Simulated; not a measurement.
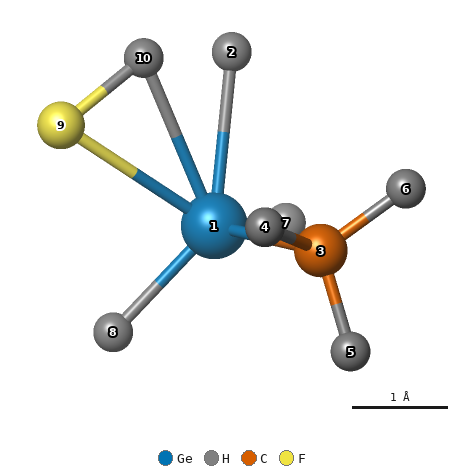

*The input geometry (ball-and-stick view, seen at a tilt; atoms are numbered from 1 in the order of the input). Sticks mark near contacts.*

Bond lengths as drawn: C–Ge 1.92 Å, C–H 1.11 Å, F–Ge 2.05 Å, F–H 1.18 Å and Ge–H 1.55 to 1.95 Å.

# Molecular dynamics of CH₇FGe (part 1 of 5)

- system: CH₇FGe
- method: RKS LDA/def2-SVP

It belongs to a series of runs on one base structure; here: dynamics from the highest image of the converged band. Figures and captions count atoms from 1; the log counts them from 0 in places.

### Input
```yaml
crystal:
  periodic: [false, false, false]
  atoms:
    - { symbol: Ge, position_ang: [-0.229629, 0.228129, -0.28443] }
    - { symbol: H, position_ang: [-0.198208, 0.794976, 1.466308] }
    - { symbol: C, position_ang: [1.655653, -0.135297, -0.413467] }
    - { symbol: H, position_ang: [1.85893, -1.117046, 0.060547] }
    - { symbol: H, position_ang: [1.949511, -0.18882, -1.482222] }
    - { symbol: H, position_ang: [2.250363, 0.647089, 0.098004] }
    - { symbol: H, position_ang: [-0.636707, 1.698414, -0.588818] }
    - { symbol: H, position_ang: [-1.055971, -0.647268, -1.264336] }
    - { symbol: F, position_ang: [-0.929762, -1.136683, 1.079779] }
    - { symbol: H, position_ang: [-0.57078, -0.143493, 1.597034] }
basis:
  gaussian: { orbitals: def2-SVP }
hamiltonian:
  xc: lda
md:
  timestep: 0.5
  n_steps: 200
  ensemble: nve
  temperature: 300.0
  initial_velocities: maxwell_boltzmann
  seed: 9971
```

Run on 2 threads of Intel Xeon (Granite Rapids), 12 GiB of memory available, shared host.

Run as:
```bash
dft run input.yaml --threads 2 --pin off --max-ram 3072MiB --backend cpu --events-out ev --progress --plain --runs-dir out
```

### What the program printed
```
Engine: dft, x86_64-unknown-linux-gnu
Functional definition: SPW92
  exchange = slater_x
  correlation = pw_c
1063 factors; their error is unknown
mean field evaluation 1: about -60251.5741 eV, gradient 6.3e1 eV
mean field evaluation 2: about -60235.5645 eV, gradient 1.0e2 eV
mean field evaluation 4: about -60259.4812 eV, gradient 9.7e0 eV
mean field evaluation 8: about -60259.6079 eV, gradient 1.5e-1 eV
mean field evaluation 16: about -60259.6079 eV, gradient 2.5e-5 eV
mean field -60259.60794819 eV, -2214.4997466667 hartree, gradient 2.5e-5 eV, S^2 0.000000; 0 other end points of the search recorded, 0 dependent functions left out
the calculation of the forces begins
reference -60259.60798043 eV, -2214.4997478515 hartree; 27, 27 occupied and 68, 68 virtual orbitals, 1063 factors
md step     0: t =     0.00 fs  T =   300.0 K  F+E_penalty+E_count = -60259.60794819 eV  E_kin = 0.310224 eV  conserved = -60259.29772419 eV  (25 SCF iters)
these checks for a lower state are left out or cut short: starts, cluster_reference, orbital_swaps, neighbouring_geometries, increment
1063 factors; their error is unknown
mean field -60259.60288879 eV, -2214.4995607373 hartree, gradient 7.6e-6 eV, S^2 0.000000; 0 other end points of the search recorded, 0 dependent functions left out
the calculation of the forces begins
reference -60259.60292105 eV, -2214.4995619227 hartree; 27, 27 occupied and 68, 68 virtual orbitals, 1063 factors
md step     1: t =     0.50 fs  T =   295.2 K  F+E_penalty+E_count = -60259.60288879 eV  E_kin = 0.305243 eV  conserved = -60259.29764561 eV  (30 SCF iters)
[... from here on the SCF iterations and repeated set-up lines of each step are left out, up to the last step ...]
md step     2: t =     1.00 fs  T =   281.8 K  F+E_penalty+E_count = -60259.58885468 eV  E_kin = 0.291407 eV  conserved = -60259.29744734 eV  (30 SCF iters)
md step     3: t =     1.50 fs  T =   262.8 K  F+E_penalty+E_count = -60259.56893207 eV  E_kin = 0.271746 eV  conserved = -60259.29718610 eV  (30 SCF iters)
md step     4: t =     2.00 fs  T =   242.0 K  F+E_penalty+E_count = -60259.54719957 eV  E_kin = 0.250263 eV  conserved = -60259.29693625 eV  (30 SCF iters)
md step     5: t =     2.50 fs  T =   223.2 K  F+E_penalty+E_count = -60259.52756579 eV  E_kin = 0.230801 eV  conserved = -60259.29676517 eV  (30 SCF iters)
md step     6: t =     3.00 fs  T =   208.9 K  F+E_penalty+E_count = -60259.51272164 eV  E_kin = 0.216011 eV  conserved = -60259.29671019 eV  (30 SCF iters)
md step     7: t =     3.50 fs  T =   200.0 K  F+E_penalty+E_count = -60259.50356426 eV  E_kin = 0.206801 eV  conserved = -60259.29676367 eV  (30 SCF iters)
md step     8: t =     4.00 fs  T =   195.7 K  F+E_penalty+E_count = -60259.49927860 eV  E_kin = 0.202393 eV  conserved = -60259.29688581 eV  (30 SCF iters)
md step     9: t =     4.50 fs  T =   194.3 K  F+E_penalty+E_count = -60259.49795601 eV  E_kin = 0.200935 eV  conserved = -60259.29702060 eV  (30 SCF iters)
md step    10: t =     5.00 fs  T =   193.7 K  F+E_penalty+E_count = -60259.49746804 eV  E_kin = 0.200350 eV  conserved = -60259.29711833 eV  (31 SCF iters)
md step    11: t =     5.50 fs  T =   192.6 K  F+E_penalty+E_count = -60259.49626670 eV  E_kin = 0.199120 eV  conserved = -60259.29714657 eV  (30 SCF iters)
md step    12: t =     6.00 fs  T =   190.3 K  F+E_penalty+E_count = -60259.49390421 eV  E_kin = 0.196807 eV  conserved = -60259.29709719 eV  (30 SCF iters)
md step    13: t =     6.50 fs  T =   187.8 K  F+E_penalty+E_count = -60259.49116781 eV  E_kin = 0.194182 eV  conserved = -60259.29698618 eV  (30 SCF iters)
md step    14: t =     7.00 fs  T =   186.6 K  F+E_penalty+E_count = -60259.48981599 eV  E_kin = 0.192961 eV  conserved = -60259.29685495 eV  (29 SCF iters)
md step    15: t =     7.50 fs  T =   188.8 K  F+E_penalty+E_count = -60259.49194580 eV  E_kin = 0.195190 eV  conserved = -60259.29675573 eV  (30 SCF iters)
md step    16: t =     8.00 fs  T =   195.8 K  F+E_penalty+E_count = -60259.49916615 eV  E_kin = 0.202430 eV  conserved = -60259.29673632 eV  (26 SCF iters)
md step    17: t =     8.50 fs  T =   208.0 K  F+E_penalty+E_count = -60259.51186143 eV  E_kin = 0.215045 eV  conserved = -60259.29681659 eV  (30 SCF iters)
md step    18: t =     9.00 fs  T =   224.3 K  F+E_penalty+E_count = -60259.52889589 eV  E_kin = 0.231922 eV  conserved = -60259.29697350 eV  (29 SCF iters)
md step    19: t =     9.50 fs  T =   242.6 K  F+E_penalty+E_count = -60259.54796599 eV  E_kin = 0.250818 eV  conserved = -60259.29714814 eV  (28 SCF iters)
md step    20: t =    10.00 fs  T =   260.4 K  F+E_penalty+E_count = -60259.56650361 eV  E_kin = 0.269234 eV  conserved = -60259.29726918 eV  (28 SCF iters)
md step    21: t =    10.50 fs  T =   276.1 K  F+E_penalty+E_count = -60259.58276633 eV  E_kin = 0.285483 eV  conserved = -60259.29728293 eV  (28 SCF iters)
md step    22: t =    11.00 fs  T =   289.6 K  F+E_penalty+E_count = -60259.59665871 eV  E_kin = 0.299484 eV  conserved = -60259.29717518 eV  (28 SCF iters)
md step    23: t =    11.50 fs  T =   302.7 K  F+E_penalty+E_count = -60259.60994708 eV  E_kin = 0.312970 eV  conserved = -60259.29697732 eV  (28 SCF iters)
md step    24: t =    12.00 fs  T =   318.2 K  F+E_penalty+E_count = -60259.62576853 eV  E_kin = 0.329012 eV  conserved = -60259.29675664 eV  (28 SCF iters)
md step    25: t =    12.50 fs  T =   339.4 K  F+E_penalty+E_count = -60259.64759115 eV  E_kin = 0.350999 eV  conserved = -60259.29659243 eV  (28 SCF iters)
md step    26: t =    13.00 fs  T =   368.9 K  F+E_penalty+E_count = -60259.67799518 eV  E_kin = 0.381449 eV  conserved = -60259.29654585 eV  (28 SCF iters)
md step    27: t =    13.50 fs  T =   407.2 K  F+E_penalty+E_count = -60259.71773266 eV  E_kin = 0.421097 eV  conserved = -60259.29663612 eV  (28 SCF iters)
md step    28: t =    14.00 fs  T =   453.1 K  F+E_penalty+E_count = -60259.76542766 eV  E_kin = 0.468593 eV  conserved = -60259.29683476 eV  (28 SCF iters)
md step    29: t =    14.50 fs  T =   503.8 K  F+E_penalty+E_count = -60259.81801435 eV  E_kin = 0.520935 eV  conserved = -60259.29707887 eV  (28 SCF iters)
md step    30: t =    15.00 fs  T =   555.5 K  F+E_penalty+E_count = -60259.87170796 eV  E_kin = 0.574411 eV  conserved = -60259.29729735 eV  (28 SCF iters)
md step    31: t =    15.50 fs  T =   605.1 K  F+E_penalty+E_count = -60259.92311371 eV  E_kin = 0.625679 eV  conserved = -60259.29743514 eV  (28 SCF iters)
md step    32: t =    16.00 fs  T =   650.5 K  F+E_penalty+E_count = -60259.97009413 eV  E_kin = 0.672626 eV  conserved = -60259.29746821 eV  (27 SCF iters)
md step    33: t =    16.50 fs  T =   691.2 K  F+E_penalty+E_count = -60260.01216858 eV  E_kin = 0.714765 eV  conserved = -60259.29740354 eV  (27 SCF iters)
md step    34: t =    17.00 fs  T =   728.3 K  F+E_penalty+E_count = -60260.05041356 eV  E_kin = 0.753138 eV  conserved = -60259.29727517 eV  (27 SCF iters)
md step    35: t =    17.50 fs  T =   763.8 K  F+E_penalty+E_count = -60260.08694380 eV  E_kin = 0.789812 eV  conserved = -60259.29713143 eV  (27 SCF iters)
md step    36: t =    18.00 fs  T =   799.9 K  F+E_penalty+E_count = -60260.12414635 eV  E_kin = 0.827123 eV  conserved = -60259.29702319 eV  (29 SCF iters)
md step    37: t =    18.50 fs  T =   838.3 K  F+E_penalty+E_count = -60260.16389363 eV  E_kin = 0.866911 eV  conserved = -60259.29698292 eV  (28 SCF iters)
md step    38: t =    19.00 fs  T =   880.0 K  F+E_penalty+E_count = -60260.20704073 eV  E_kin = 0.910030 eV  conserved = -60259.29701042 eV  (28 SCF iters)
md step    39: t =    19.50 fs  T =   924.8 K  F+E_penalty+E_count = -60260.25342911 eV  E_kin = 0.956359 eV  conserved = -60259.29707059 eV  (28 SCF iters)
md step    40: t =    20.00 fs  T =   972.1 K  F+E_penalty+E_count = -60260.30235312 eV  E_kin = 1.005223 eV  conserved = -60259.29712995 eV  (28 SCF iters)
md step    41: t =    20.50 fs  T =  1021.0 K  F+E_penalty+E_count = -60260.35302586 eV  E_kin = 1.055838 eV  conserved = -60259.29718827 eV  (28 SCF iters)
md step    42: t =    21.00 fs  T =  1070.8 K  F+E_penalty+E_count = -60260.40457006 eV  E_kin = 1.107293 eV  conserved = -60259.29727755 eV  (28 SCF iters)
md step    43: t =    21.50 fs  T =  1120.0 K  F+E_penalty+E_count = -60260.45558386 eV  E_kin = 1.158173 eV  conserved = -60259.29741097 eV  (28 SCF iters)
md step    44: t =    22.00 fs  T =  1166.7 K  F+E_penalty+E_count = -60260.50399490 eV  E_kin = 1.206451 eV  conserved = -60259.29754387 eV  (28 SCF iters)
md step    45: t =    22.50 fs  T =  1209.0 K  F+E_penalty+E_count = -60260.54775669 eV  E_kin = 1.250159 eV  conserved = -60259.29759815 eV  (28 SCF iters)
md step    46: t =    23.00 fs  T =  1246.0 K  F+E_penalty+E_count = -60260.58600412 eV  E_kin = 1.288471 eV  conserved = -60259.29753353 eV  (28 SCF iters)
md step    47: t =    23.50 fs  T =  1278.7 K  F+E_penalty+E_count = -60260.61964855 eV  E_kin = 1.322258 eV  conserved = -60259.29739025 eV  (28 SCF iters)
md step    48: t =    24.00 fs  T =  1308.9 K  F+E_penalty+E_count = -60260.65080805 eV  E_kin = 1.353548 eV  conserved = -60259.29725986 eV  (28 SCF iters)
md step    49: t =    24.50 fs  T =  1338.6 K  F+E_penalty+E_count = -60260.68142324 eV  E_kin = 1.384193 eV  conserved = -60259.29723027 eV  (27 SCF iters)
md step    50: t =    25.00 fs  T =  1367.9 K  F+E_penalty+E_count = -60260.71190481 eV  E_kin = 1.414566 eV  conserved = -60259.29733926 eV  (27 SCF iters)
md step    51: t =    25.50 fs  T =  1395.4 K  F+E_penalty+E_count = -60260.74052301 eV  E_kin = 1.442959 eV  conserved = -60259.29756365 eV  (27 SCF iters)
md step    52: t =    26.00 fs  T =  1417.6 K  F+E_penalty+E_count = -60260.76375139 eV  E_kin = 1.465918 eV  conserved = -60259.29783321 eV  (27 SCF iters)
md step    53: t =    26.50 fs  T =  1430.6 K  F+E_penalty+E_count = -60260.77737249 eV  E_kin = 1.479318 eV  conserved = -60259.29805432 eV  (27 SCF iters)
md step    54: t =    27.00 fs  T =  1431.1 K  F+E_penalty+E_count = -60260.77797756 eV  E_kin = 1.479846 eV  conserved = -60259.29813116 eV  (27 SCF iters)
md step    55: t =    27.50 fs  T =  1418.1 K  F+E_penalty+E_count = -60260.76446395 eV  E_kin = 1.466462 eV  conserved = -60259.29800210 eV  (25 SCF iters)
md step    56: t =    28.00 fs  T =  1393.8 K  F+E_penalty+E_count = -60260.73899225 eV  E_kin = 1.441318 eV  conserved = -60259.29767425 eV  (27 SCF iters)
md step    57: t =    28.50 fs  T =  1363.1 K  F+E_penalty+E_count = -60260.70678757 eV  E_kin = 1.409527 eV  conserved = -60259.29726008 eV  (27 SCF iters)
md step    58: t =    29.00 fs  T =  1332.0 K  F+E_penalty+E_count = -60260.67435804 eV  E_kin = 1.377413 eV  conserved = -60259.29694457 eV  (27 SCF iters)
md step    59: t =    29.50 fs  T =  1305.3 K  F+E_penalty+E_count = -60260.64666024 eV  E_kin = 1.349780 eV  conserved = -60259.29688039 eV  (27 SCF iters)
md step    60: t =    30.00 fs  T =  1284.0 K  F+E_penalty+E_count = -60260.62479825 eV  E_kin = 1.327717 eV  conserved = -60259.29708079 eV  (27 SCF iters)
md step    61: t =    30.50 fs  T =  1265.3 K  F+E_penalty+E_count = -60260.60581186 eV  E_kin = 1.308396 eV  conserved = -60259.29741578 eV  (27 SCF iters)
md step    62: t =    31.00 fs  T =  1244.5 K  F+E_penalty+E_count = -60260.58461688 eV  E_kin = 1.286906 eV  conserved = -60259.29771112 eV  (27 SCF iters)
md step    63: t =    31.50 fs  T =  1217.3 K  F+E_penalty+E_count = -60260.55666649 eV  E_kin = 1.258817 eV  conserved = -60259.29784953 eV  (27 SCF iters)
md step    64: t =    32.00 fs  T =  1181.7 K  F+E_penalty+E_count = -60260.51981050 eV  E_kin = 1.222008 eV  conserved = -60259.29780290 eV  (27 SCF iters)
md step    65: t =    32.50 fs  T =  1138.4 K  F+E_penalty+E_count = -60260.47479451 eV  E_kin = 1.177184 eV  conserved = -60259.29761033 eV  (27 SCF iters)
md step    66: t =    33.00 fs  T =  1090.2 K  F+E_penalty+E_count = -60260.42468135 eV  E_kin = 1.127339 eV  conserved = -60259.29734251 eV  (27 SCF iters)
md step    67: t =    33.50 fs  T =  1041.2 K  F+E_penalty+E_count = -60260.37372285 eV  E_kin = 1.076644 eV  conserved = -60259.29707905 eV  (27 SCF iters)
md step    68: t =    34.00 fs  T =   995.3 K  F+E_penalty+E_count = -60260.32609519 eV  E_kin = 1.029207 eV  conserved = -60259.29688829 eV  (27 SCF iters)
md step    69: t =    34.50 fs  T =   955.5 K  F+E_penalty+E_count = -60260.28483240 eV  E_kin = 0.988026 eV  conserved = -60259.29680626 eV  (27 SCF iters)
md step    70: t =    35.00 fs  T =   923.0 K  F+E_penalty+E_count = -60260.25128502 eV  E_kin = 0.954465 eV  conserved = -60259.29681965 eV  (27 SCF iters)
md step    71: t =    35.50 fs  T =   897.9 K  F+E_penalty+E_count = -60260.22534500 eV  E_kin = 0.928474 eV  conserved = -60259.29687058 eV  (28 SCF iters)
md step    72: t =    36.00 fs  T =   879.5 K  F+E_penalty+E_count = -60260.20632327 eV  E_kin = 0.909426 eV  conserved = -60259.29689687 eV  (28 SCF iters)
md step    73: t =    36.50 fs  T =   867.4 K  F+E_penalty+E_count = -60260.19385128 eV  E_kin = 0.896962 eV  conserved = -60259.29688948 eV  (28 SCF iters)
md step    74: t =    37.00 fs  T =   861.7 K  F+E_penalty+E_count = -60260.18800139 eV  E_kin = 0.891102 eV  conserved = -60259.29689985 eV  (27 SCF iters)
md step    75: t =    37.50 fs  T =   862.1 K  F+E_penalty+E_count = -60260.18851309 eV  E_kin = 0.891529 eV  conserved = -60259.29698375 eV  (27 SCF iters)
md step    76: t =    38.00 fs  T =   867.3 K  F+E_penalty+E_count = -60260.19402855 eV  E_kin = 0.896909 eV  conserved = -60259.29711952 eV  (27 SCF iters)
md step    77: t =    38.50 fs  T =   875.4 K  F+E_penalty+E_count = -60260.20244210 eV  E_kin = 0.905229 eV  conserved = -60259.29721284 eV  (28 SCF iters)
md step    78: t =    39.00 fs  T =   884.9 K  F+E_penalty+E_count = -60260.21227831 eV  E_kin = 0.915090 eV  conserved = -60259.29718868 eV  (28 SCF iters)
md step    79: t =    39.50 fs  T =   896.2 K  F+E_penalty+E_count = -60260.22383624 eV  E_kin = 0.926781 eV  conserved = -60259.29705556 eV  (27 SCF iters)
md step    80: t =    40.00 fs  T =   911.1 K  F+E_penalty+E_count = -60260.23907431 eV  E_kin = 0.942174 eV  conserved = -60259.29690054 eV  (27 SCF iters)
md step    81: t =    40.50 fs  T =   931.7 K  F+E_penalty+E_count = -60260.26030601 eV  E_kin = 0.963478 eV  conserved = -60259.29682803 eV  (28 SCF iters)
md step    82: t =    41.00 fs  T =   959.0 K  F+E_penalty+E_count = -60260.28860116 eV  E_kin = 0.991701 eV  conserved = -60259.29690032 eV  (28 SCF iters)
md step    83: t =    41.50 fs  T =   991.9 K  F+E_penalty+E_count = -60260.32279117 eV  E_kin = 1.025676 eV  conserved = -60259.29711536 eV  (28 SCF iters)
md step    84: t =    42.00 fs  T =  1027.1 K  F+E_penalty+E_count = -60260.35947911 eV  E_kin = 1.062067 eV  conserved = -60259.29741191 eV  (28 SCF iters)
md step    85: t =    42.50 fs  T =  1060.2 K  F+E_penalty+E_count = -60260.39398493 eV  E_kin = 1.096291 eV  conserved = -60259.29769361 eV  (27 SCF iters)
md step    86: t =    43.00 fs  T =  1087.0 K  F+E_penalty+E_count = -60260.42187816 eV  E_kin = 1.124023 eV  conserved = -60259.29785479 eV  (27 SCF iters)
md step    87: t =    43.50 fs  T =  1105.2 K  F+E_penalty+E_count = -60260.44065298 eV  E_kin = 1.142839 eV  conserved = -60259.29781430 eV  (27 SCF iters)
md step    88: t =    44.00 fs  T =  1115.4 K  F+E_penalty+E_count = -60260.45097137 eV  E_kin = 1.153410 eV  conserved = -60259.29756179 eV  (27 SCF iters)
md step    89: t =    44.50 fs  T =  1121.4 K  F+E_penalty+E_count = -60260.45676140 eV  E_kin = 1.159568 eV  conserved = -60259.29719366 eV  (27 SCF iters)
md step    90: t =    45.00 fs  T =  1128.3 K  F+E_penalty+E_count = -60260.46367179 eV  E_kin = 1.166780 eV  conserved = -60259.29689145 eV  (27 SCF iters)
md step    91: t =    45.50 fs  T =  1140.6 K  F+E_penalty+E_count = -60260.47628810 eV  E_kin = 1.179469 eV  conserved = -60259.29681898 eV  (27 SCF iters)
md step    92: t =    46.00 fs  T =  1159.1 K  F+E_penalty+E_count = -60260.49566151 eV  E_kin = 1.198652 eV  conserved = -60259.29700998 eV  (29 SCF iters)
md step    93: t =    46.50 fs  T =  1181.2 K  F+E_penalty+E_count = -60260.51879149 eV  E_kin = 1.221438 eV  conserved = -60259.29735306 eV  (29 SCF iters)
md step    94: t =    47.00 fs  T =  1201.7 K  F+E_penalty+E_count = -60260.54028755 eV  E_kin = 1.242605 eV  conserved = -60259.29768246 eV  (26 SCF iters)
md step    95: t =    47.50 fs  T =  1215.6 K  F+E_penalty+E_count = -60260.55489818 eV  E_kin = 1.257019 eV  conserved = -60259.29787955 eV  (29 SCF iters)
md step    96: t =    48.00 fs  T =  1219.9 K  F+E_penalty+E_count = -60260.55940085 eV  E_kin = 1.261495 eV  conserved = -60259.29790542 eV  (29 SCF iters)
md step    97: t =    48.50 fs  T =  1214.1 K  F+E_penalty+E_count = -60260.55326134 eV  E_kin = 1.255476 eV  conserved = -60259.29778518 eV  (29 SCF iters)
md step    98: t =    49.00 fs  T =  1199.8 K  F+E_penalty+E_count = -60260.53827188 eV  E_kin = 1.240695 eV  conserved = -60259.29757659 eV  (28 SCF iters)
md step    99: t =    49.50 fs  T =  1180.1 K  F+E_penalty+E_count = -60260.51763214 eV  E_kin = 1.220282 eV  conserved = -60259.29735038 eV  (28 SCF iters)
md step   100: t =    50.00 fs  T =  1158.2 K  F+E_penalty+E_count = -60260.49483293 eV  E_kin = 1.197662 eV  conserved = -60259.29717127 eV  (28 SCF iters)
md step   101: t =    50.50 fs  T =  1136.8 K  F+E_penalty+E_count = -60260.47264483 eV  E_kin = 1.175566 eV  conserved = -60259.29707837 eV  (28 SCF iters)
md step   102: t =    51.00 fs  T =  1117.4 K  F+E_penalty+E_count = -60260.45252921 eV  E_kin = 1.155462 eV  conserved = -60259.29706678 eV  (29 SCF iters)
md step   103: t =    51.50 fs  T =  1100.2 K  F+E_penalty+E_count = -60260.43473853 eV  E_kin = 1.137651 eV  conserved = -60259.29708747 eV  (29 SCF iters)
md step   104: t =    52.00 fs  T =  1085.0 K  F+E_penalty+E_count = -60260.41905158 eV  E_kin = 1.121965 eV  conserved = -60259.29708690 eV  (30 SCF iters)
md step   105: t =    52.50 fs  T =  1072.0 K  F+E_penalty+E_count = -60260.40554981 eV  E_kin = 1.108493 eV  conserved = -60259.29705687 eV  (29 SCF iters)
md step   106: t =    53.00 fs  T =  1061.4 K  F+E_penalty+E_count = -60260.39467270 eV  E_kin = 1.097619 eV  conserved = -60259.29705378 eV  (29 SCF iters)
md step   107: t =    53.50 fs  T =  1053.4 K  F+E_penalty+E_count = -60260.38639407 eV  E_kin = 1.089261 eV  conserved = -60259.29713309 eV  (28 SCF iters)
md step   108: t =    54.00 fs  T =  1046.5 K  F+E_penalty+E_count = -60260.37945888 eV  E_kin = 1.082190 eV  conserved = -60259.29726899 eV  (29 SCF iters)
md step   109: t =    54.50 fs  T =  1039.0 K  F+E_penalty+E_count = -60260.37178869 eV  E_kin = 1.074428 eV  conserved = -60259.29736036 eV  (28 SCF iters)
md step   110: t =    55.00 fs  T =  1029.6 K  F+E_penalty+E_count = -60260.36196554 eV  E_kin = 1.064641 eV  conserved = -60259.29732445 eV  (28 SCF iters)
md step   111: t =    55.50 fs  T =  1018.6 K  F+E_penalty+E_count = -60260.35048608 eV  E_kin = 1.053319 eV  conserved = -60259.29716721 eV  (28 SCF iters)
md step   112: t =    56.00 fs  T =  1008.3 K  F+E_penalty+E_count = -60260.33968303 eV  E_kin = 1.042702 eV  conserved = -60259.29698131 eV  (27 SCF iters)
```
